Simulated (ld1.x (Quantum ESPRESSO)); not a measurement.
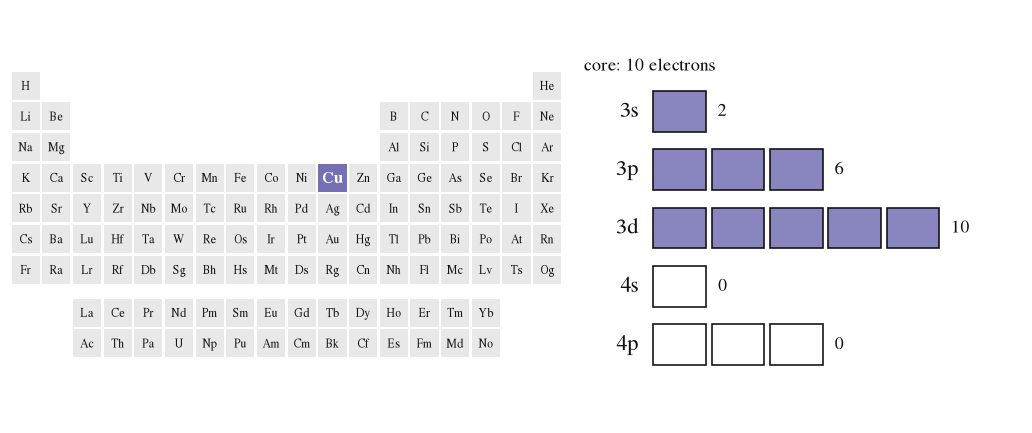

Figure 1. Left, the place of copper in the periodic table; right, the valence shells of the reference configuration: a box for each of the 2l + 1 orbitals, shaded by the share of the shell that is filled, with the electron count at the right.

## Pseudopotential generation for Cu

- system: copper (Cu, Z = 29), core [Ne], reference valence 3s2 3p6 3d10 4s0 4p0 (an ion of charge +1), valence charge 19.
- method: ultrasoft potential, PBE, scalar-relativistic, made with ld1.x (Quantum ESPRESSO) 7.5

### Input
```
 &input
   title='Cu', zed=29., rel=1, dft='PBE', iswitch=3,
   config='[Ar] 3d10 4s0 4p0',
   nld=3, rlderiv=1.60, eminld=-11.0, emaxld=5.0, deld=0.04
 /
 &inputp
   pseudotype=3, tm=.true., lloc=-1, rcloc=0.90,
   nlcc=.false.,
   which_augfun='PSQ', rmatch_augfun_nc=.true.,
   file_pseudopw='Cu.UPF', file_wfcaegen='ae.wfc', file_wfcncgen='nc.wfc', file_beta='beta', file_chi='chi', file_wfcusgen='us.wfc'
 /
6
3S  1  0   2.00   0.00  1.00  1.15  0.0
4S  2  0   0.00   0.00  1.00  1.15  0.0
3P  2  1   6.00   0.00  1.15  1.30  0.0
4P  3  1   0.00   0.00  1.15  1.30  0.0
3D  3  2  10.00   0.00  1.35  1.45  0.0
3D  3  2   0.00   1.10  1.35  1.45  0.0
 &test
   configts(1)='3s2 3p6 3d10 4s0 4p0'
 /
```

### Input of the test run
```
 &input
   title='Cu', zed=29., rel=1, dft='PBE', iswitch=2,
   config='[Ar] 3d10 4s0 4p0'
 /
 &test
   file_pseudo='Cu.UPF', nconf=8,
   configts(1)='3s2 3p6 3d10 4s0 4p0',
   configts(2)='3s2 3p6 3d10 4s1 4p0',
   configts(3)='3s2 3p6 3d9 4s0 4p0',
   configts(4)='3s2 3p6 3d8 4s0 4p0',
   configts(5)='3s2 3p5 3d10 4s1 4p0',
   configts(6)='3s2 3p6 3d10 4s0.5 4p0',
   configts(7)='3s2 3p6 3d10 4s0 4p1',
   configts(8)='3s2 3p6 3d9 4s1 4p1'
 /
```

Hardware: 1 CPU thread, shared host.

Command:
```bash
ld1.x < Cu.in > Cu.out
```

### Output
```
     Program LD1 v.7.5
     --------------------------- All-electron run ----------------------------

     Cu
     scalar relativistic calculation

     atomic number is 29.00
     dft =PBE   lsd =0 sic =0 latt =0  beta=0.20 tr2=1.0E-14
     Exchange-correlation= PBE
                           (   1   4   3   4   0   0   0)
     mesh =1199 r(mesh) = 100.25372 a.u. xmin = -7.00 dx = 0.01250
     1 Ry =  13.60569312 eV, c = 137.03599908

     n l     nl                  e(Ry)          e(Ha)          e(eV)
     1 0     1S 1( 2.00)      -651.1838      -325.5919     -8859.8063
     2 0     2S 1( 2.00)       -78.7058       -39.3529     -1070.8472
     2 1     2P 1( 6.00)       -68.0136       -34.0068      -925.3720
     3 0     3S 1( 2.00)        -9.0640        -4.5320      -123.3220
     3 1     3P 1( 6.00)        -5.9383        -2.9691       -80.7940
     3 2     3D 1(10.00)        -1.0039        -0.5019       -13.6584
     4 0     4S 1( 0.00)        -0.8741        -0.4370       -11.8926
     4 1     4P 1( 0.00)        -0.4814        -0.2407        -6.5500

     final scf error:  3.3E-15 reached in  29 iterations

     Etot =   -3309.102669 Ry,   -1654.551334 Ha,  -45022.635421 eV

     Ekin =    3358.342954 Ry,    1679.171477 Ha,   45692.583628 eV
     Encl =   -7950.462563 Ry,   -3975.231281 Ha, -108171.553815 eV
     Eh   =    1417.782233 Ry,     708.891117 Ha,   19289.909984 eV
     Exc  =    -134.765293 Ry,     -67.382646 Ha,   -1833.575218 eV

     normalization and overlap integrals

     s(1S/1S) =  1.000000  <r> =   0.0521  <r2> =    0.0037  r(max) =   0.0341
     s(2S/2S) =  1.000000  <r> =   0.2352  <r2> =    0.0653  r(max) =   0.1960
     s(2P/2P) =  1.000000  <r> =   0.2064  <r2> =    0.0523  r(max) =   0.1585
     s(3S/3S) =  1.000000  <r> =   0.7127  <r2> =    0.5876  r(max) =   0.6112
     s(3P/3P) =  1.000000  <r> =   0.7505  <r2> =    0.6670  r(max) =   0.6189
     s(3D/3D) =  1.000000  <r> =   1.0148  <r2> =    1.4229  r(max) =   0.6036
     s(4S/4S) =  1.000000  <r> =   2.5964  <r2> =    7.7782  r(max) =   2.1334
     s(4P/4P) =  1.000000  <r> =   3.4484  <r2> =   13.8362  r(max) =   2.8087

     ------------------------ End of All-electron run ------------------------

     --------------------- Generating US pseudopotential ---------------------

      Generating local potential from pseudized AE potential:
      Matching radius rcloc =   0.9000

      Local pseudo, rcloc= 0.889 Estimated cut-off energy=    31.19 Ry
      Wfc-us  3S rcutus= 1.142  Estimated cut-off energy=    41.10 Ry
      Wfc-us  4S rcutus= 1.142  Estimated cut-off energy=    83.12 Ry
      Wfc-us  3P rcutus= 1.294  Estimated cut-off energy=    50.56 Ry
      Wfc-us  4P rcutus= 1.294  Estimated cut-off energy=    95.22 Ry
      Wfc-us  3D rcutus= 1.466  Estimated cut-off energy=    54.03 Ry
      Wfc-us  3D rcutus= 1.466  Estimated cut-off energy=    95.79 Ry

     Q pseudized with Bessel functions
     Expected ecutrho=     261.4432 due to l1=  0   l2=  2

     ------------------- End of pseudopotential generation -------------------

     --------------------------- All-electron run ----------------------------

     Cu
     scalar relativistic calculation

     atomic number is 29.00
     dft =PBE   lsd =0 sic =0 latt =0  beta=0.20 tr2=1.0E-14
     Exchange-correlation= PBE
                           (   1   4   3   4   0   0   0)
     mesh =1199 r(mesh) = 100.25372 a.u. xmin = -7.00 dx = 0.01250
     1 Ry =  13.60569312 eV, c = 137.03599908

     n l     nl                  e(Ry)          e(Ha)          e(eV)
     1 0     1S 1( 2.00)      -651.1838      -325.5919     -8859.8063
     2 0     2S 1( 2.00)       -78.7058       -39.3529     -1070.8472
     2 1     2P 1( 6.00)       -68.0136       -34.0068      -925.3720
     3 0     3S 1( 2.00)        -9.0640        -4.5320      -123.3220
     3 1     3P 1( 6.00)        -5.9383        -2.9691       -80.7940
     3 2     3D 1(10.00)        -1.0039        -0.5019       -13.6584
     4 0     4S 1( 0.00)        -0.8741        -0.4370       -11.8926
     4 1     4P 1( 0.00)        -0.4814        -0.2407        -6.5500

     final scf error:  3.3E-15 reached in  29 iterations

     Etot =   -3309.102669 Ry,   -1654.551334 Ha,  -45022.635421 eV

     Ekin =    3358.342954 Ry,    1679.171477 Ha,   45692.583628 eV
     Encl =   -7950.462563 Ry,   -3975.231281 Ha, -108171.553815 eV
     Eh   =    1417.782233 Ry,     708.891117 Ha,   19289.909984 eV
     Exc  =    -134.765293 Ry,     -67.382646 Ha,   -1833.575218 eV

     normalization and overlap integrals

     s(1S/1S) =  1.000000  <r> =   0.0521  <r2> =    0.0037  r(max) =   0.0341
     s(2S/2S) =  1.000000  <r> =   0.2352  <r2> =    0.0653  r(max) =   0.1960
     s(2P/2P) =  1.000000  <r> =   0.2064  <r2> =    0.0523  r(max) =   0.1585
     s(3S/3S) =  1.000000  <r> =   0.7127  <r2> =    0.5876  r(max) =   0.6112
     s(3P/3P) =  1.000000  <r> =   0.7505  <r2> =    0.6670  r(max) =   0.6189
     s(3D/3D) =  1.000000  <r> =   1.0148  <r2> =    1.4229  r(max) =   0.6036
     s(4S/4S) =  1.000000  <r> =   2.5964  <r2> =    7.7782  r(max) =   2.1334
     s(4P/4P) =  1.000000  <r> =   3.4484  <r2> =   13.8362  r(max) =   2.8087

     ------------------------ End of All-electron run ------------------------

     Computing logarithmic derivative in   1.59038
     Computing logarithmic derivative in   1.59038
     Computing the partial wave expansion
     R is outside the sphere for l=    0 j= 0.00
     R is outside the sphere for l=    0 j= 0.00
     R is outside the sphere for l=    1 j= 0.00
     R is outside the sphere for l=    1 j= 0.00
     R is outside the sphere for l=    2 j= 0.00
     R is outside the sphere for l=    2 j= 0.00

     ---------------------- Testing the pseudopotential ----------------------

     Cu
     scalar relativistic calculation

     atomic number is 29.00   valence charge is 19.00
     dft =PBE   lsd =0 sic =0 latt =0  beta=0.20 tr2=1.0E-14
     mesh =1199 r(mesh) = 100.25372 xmin = -7.00 dx = 0.01250

     n l     nl             e AE (Ry)        e PS (Ry)    De AE-PS (Ry)
     1 0     3S   1( 2.00)       -9.06400       -9.06399       -0.00001
     2 1     3P   1( 6.00)       -5.93825       -5.93825       -0.00000
     3 2     3D   1(10.00)       -1.00387       -1.00387        0.00000
     2 0     4S   1( 0.00)       -0.87409       -0.87408       -0.00001
     3 1     4P   1( 0.00)       -0.48142       -0.48141       -0.00001

     eps = 4.2E-16  iter =  6

     Etot =   -3309.102669 Ry,   -1654.551334 Ha,  -45022.635421 eV
     Etotps =  -407.377532 Ry,    -203.688766 Ha,   -5542.653679 eV

     Ekin =      81.435743 Ry,      40.717871 Ha,    1107.989727 eV
     Encl =    -963.997649 Ry,    -481.998825 Ha,  -13115.856185 eV
     Ehrt =     355.394267 Ry,     177.697134 Ha,    4835.385340 eV
     Ecxc =     -38.576553 Ry,     -19.288277 Ha,    -524.860744 eV
     Epseu=     158.366660 Ry,      79.183330 Ha,    2154.688183 eV

     ---------------------- End of pseudopotential test ----------------------
```

### Output of the test run (extracts)
```
     ---------------------- Testing the pseudopotential ----------------------

     Cu
     scalar relativistic calculation

     atomic number is 29.00   valence charge is 19.00
     dft =PBE   lsd =0 sic =0 latt =0  beta=0.20 tr2=1.0E-14
     mesh =1199 r(mesh) = 100.25372 xmin = -7.00 dx = 0.01250

     n l     nl             e AE (Ry)        e PS (Ry)    De AE-PS (Ry)
     1 0     3S   1( 2.00)       -9.06400       -9.06399       -0.00001
     2 1     3P   1( 6.00)       -5.93825       -5.93825       -0.00000
     3 2     3D   1(10.00)       -1.00387       -1.00387        0.00000
     2 0     4S   1( 0.00)       -0.87409       -0.87408       -0.00001
     3 1     4P   1( 0.00)       -0.48142       -0.48141       -0.00001

     eps = 4.2E-16  iter =  6

     Etot =   -3309.102669 Ry,   -1654.551334 Ha,  -45022.635421 eV
     Etotps =  -407.377532 Ry,    -203.688766 Ha,   -5542.653679 eV

     Ekin =      81.435743 Ry,      40.717871 Ha,    1107.989727 eV
     Encl =    -963.997649 Ry,    -481.998825 Ha,  -13115.856185 eV
     Ehrt =     355.394267 Ry,     177.697134 Ha,    4835.385340 eV
     Ecxc =     -38.576553 Ry,     -19.288277 Ha,    -524.860744 eV
     Epseu=     158.366660 Ry,      79.183330 Ha,    2154.688183 eV

     ---------------------- End of pseudopotential test ----------------------

     ---------------------- Testing the pseudopotential ----------------------

     Cu
     scalar relativistic calculation

     atomic number is 29.00   valence charge is 19.00
     dft =PBE   lsd =0 sic =0 latt =0  beta=0.20 tr2=1.0E-14
     mesh =1199 r(mesh) = 100.25372 xmin = -7.00 dx = 0.01250

     n l     nl             e AE (Ry)        e PS (Ry)    De AE-PS (Ry)
     1 0     3S   1( 2.00)       -8.43051       -8.42892       -0.00160
     2 1     3P   1( 6.00)       -5.30241       -5.30082       -0.00160
     3 2     3D   1(10.00)       -0.37027       -0.37094        0.00067
     2 0     4S   1( 1.00)       -0.33878       -0.33900        0.00022
     3 1     4P   1( 0.00)       -0.05121       -0.05112       -0.00008

     eps = 5.8E-16  iter = 12

     Etot =   -3309.701531 Ry,   -1654.850765 Ha,  -45030.783357 eV
     Etotps =  -407.976616 Ry,    -203.988308 Ha,   -5550.804644 eV
     dEtot_ae =      -0.598862 Ry
     dEtot_ps =      -0.599085 Ry,   Delta E=       0.000223 Ry

     Ekin =      84.091691 Ry,      42.045846 Ha,    1144.125745 eV
     Encl =    -975.779774 Ry,    -487.889887 Ha,  -13276.160157 eV
     Ehrt =     367.165502 Ry,     183.582751 Ha,    4995.541152 eV
     Ecxc =     -38.873869 Ry,     -19.436935 Ha,    -528.905938 eV
     Epseu=     155.419833 Ry,      77.709917 Ha,    2114.594554 eV

     ---------------------- End of pseudopotential test ----------------------

     ---------------------- Testing the pseudopotential ----------------------

     Cu
     scalar relativistic calculation

     atomic number is 29.00   valence charge is 19.00
     dft =PBE   lsd =0 sic =0 latt =0  beta=0.20 tr2=1.0E-14
     mesh =1199 r(mesh) = 100.25372 xmin = -7.00 dx = 0.01250

     n l     nl             e AE (Ry)        e PS (Ry)    De AE-PS (Ry)
     1 0     3S   1( 2.00)      -10.31083      -10.31313        0.00230
     2 1     3P   1( 6.00)       -7.17487       -7.17618        0.00131
     3 2     3D   1( 9.00)       -2.17762       -2.18784        0.01022  !
     2 0     4S   1( 0.00)       -1.64243       -1.64285        0.00042
     3 1     4P   1( 0.00)       -1.12816       -1.12404       -0.00412

     eps = 6.9E-15  iter = 14

     Etot =   -3307.534761 Ry,   -1653.767381 Ha,  -45001.302955 eV
     Etotps =  -405.806222 Ry,    -202.903111 Ha,   -5521.274929 eV
     dEtot_ae =       1.567907 Ry
     dEtot_ps =       1.571309 Ry,   Delta E=      -0.003402 Ry

     Ekin =      86.973393 Ry,      43.486697 Ha,    1183.333297 eV
     Encl =    -938.926244 Ry,    -469.463122 Ha,  -12774.742343 eV
     Ehrt =     333.922685 Ry,     166.961343 Ha,    4543.249581 eV
     Ecxc =     -37.549808 Ry,     -18.774904 Ha,    -510.891166 eV
     Epseu=     149.773752 Ry,      74.886876 Ha,    2037.775703 eV

     ---------------------- End of pseudopotential test ----------------------
```

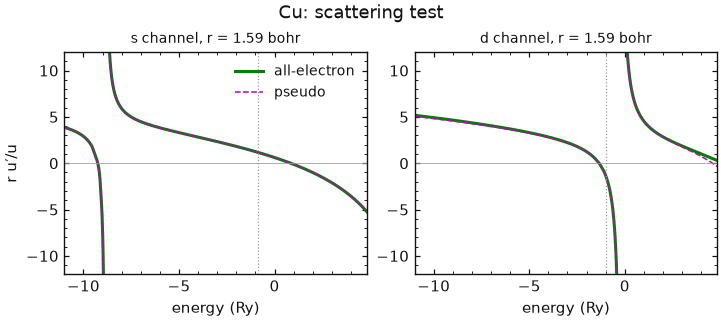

Figure 2. Logarithmic derivatives r u′/u at the test radius against energy, all-electron atom (solid) and pseudo-atom (dashed). Here u = r R(r). The dotted line marks the reference energy of the channel. Not drawn: p: not judged.

- Poles, where the radial function vanishes at the test radius: s: all-electron at -8.9 Ry, pseudo at -8.9 Ry; d: all-electron at -0.2 Ry, pseudo at -0.2 Ry.
- Zeros of the logarithmic derivative: s: all-electron -9.2 and 0.8 Ry, pseudo -9.2 and 0.8 Ry; d: all-electron -1.4 Ry, pseudo -1.4 and 4.6 Ry. The potential isn't sound: its overlap operator has a negative eigenvalue, -1.3. The p channel couldn't be tested for ghost states or cutoffs, since the overlap operator isn't positive definite there.

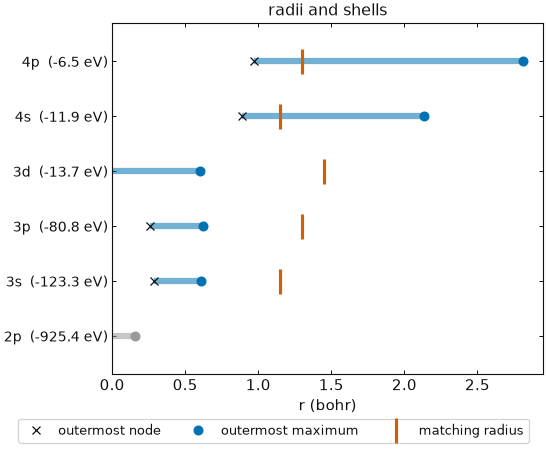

Figure 3. Outer shells of the all-electron reference atom: each bar runs from the outermost node (or the nucleus) to the outermost maximum of u(r); the tick is the radius chosen for the pseudo-wave. Shells without a tick have no pseudo-wave of their own. Levels, nodes and maxima are from ld1.x, scalar-relativistic.

- Radii against the shells: 3s: 1.15 bohr, outside the maximum; 3p: 1.30 bohr, outside the maximum; 3d: 1.45 bohr, outside the maximum; 4s: 1.15 bohr, between node and maximum; 4p: 1.30 bohr, between node and maximum.

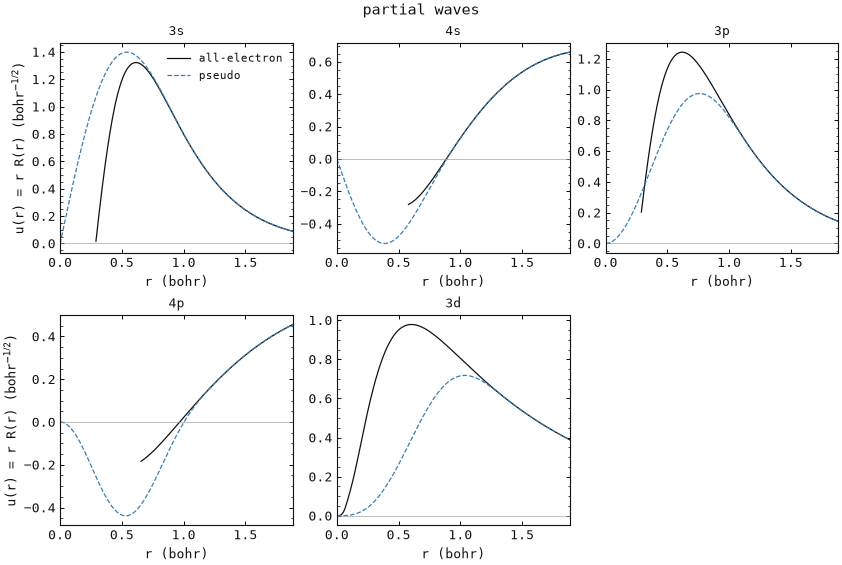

Figure 4. Pseudo-waves (dashed) against the all-electron radial functions (solid). The innermost oscillations of some all-electron curves aren't drawn. Reference configuration 3s2 3p6 3d10 4s0 4p0.

- Matching radii: 3s at 1.15 bohr; 4s at 1.15 bohr; 3p at 1.30 bohr; 4p at 1.30 bohr; 3d at 1.45 bohr. The curves merge smoothly, so the plot gives these only roughly.
- Nodes of the pseudo-waves: 3s has no node; 4s has a node at about 0.9 bohr; 3p has no node; 4p has a node at about 1.0 bohr; 3d has no node. A node in 4s and 4p is allowed, since a lower shell of the same l is also in the valence.

### Summary

- outcome: generated, but the overlap operator is not positive, so unusable
- configuration tests: test run stopped at test 3 of 7 (negative norm?)
- lowest eigenvalue of the overlap operator S in a Bessel basis (separate test): -1.3 (p channel); it is negative, so in a basis up to 400 Ry S is not positive definite
- density cutoff estimated by the generator: 261 Ry
- largest excitation error among the tests solved: -46 meV (all-electron minus pseudo) for 3s2 3p6 3d9 4s0 4p0
- range over which the phases arctan(r u′/u) at the test radius agree within 0.05 rad (a looser test near the poles than one of phase shifts): s: over the whole range computed; d: up to about 3.4 Ry; p: not judged
- wall time: 1.6 s

### Notes

The p channel couldn't be tested for ghost states or cutoffs, since the overlap operator isn't positive definite there.
